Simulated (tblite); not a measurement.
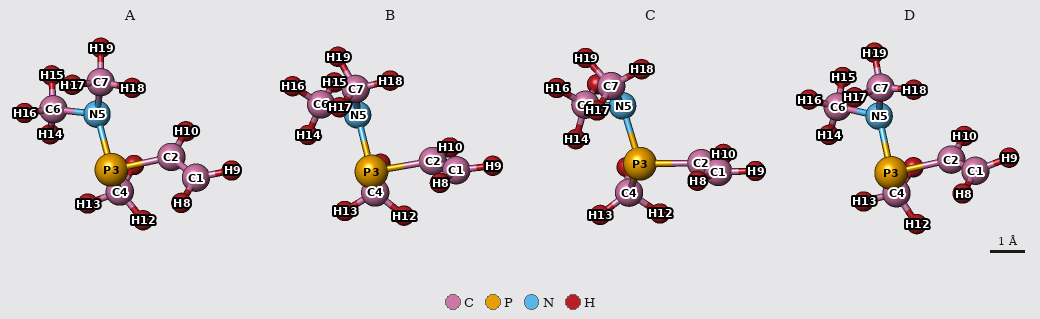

4 geometries from one relaxation of C5H12NP, in shuffled order. The picture is a ball-and-stick view, seen from a free direction.

Computed with GFN2-xTB geometry optimisation, gas phase in tblite. 

Question: Put them in the order of the run, from the start to the converged end.

Answer: C, B, D, A. They are steps 0, 24, 41, 133, at +1.316 eV, +0.256 eV, +0.097 eV relative to the last. The atom that moves furthest after the best rigid fit is an H atom (1.23 Å). By element the largest moves are H 1.23 Å, C 0.42 Å, P 0.38 Å, N 0.32 Å. Among the contacts that change: C–H 1.125 → 1.089 Å, N–P 1.784 → 1.750 Å, C–H 1.107 → 1.079 Å, C–H 1.073 → 1.088 Å. Bond angles that change, for instance: C–P–C 109.8° → 95.3°, C–P–N 109.6° → 96.8°, C–P–N 106.5° → 94.7°. Groups turn about C–N by about 55°, C–N by about 40°, C–P by about 30°. The energy falls by 1.316 eV in 133 geometry steps.

Timing: the GFN2-xTB geometry optimisation behind this (19 atoms in its input) took 0.7 s on one thread of Arm Neoverse V2, with a peak memory of 0.18 GiB. The host was shared, so the time is rough.
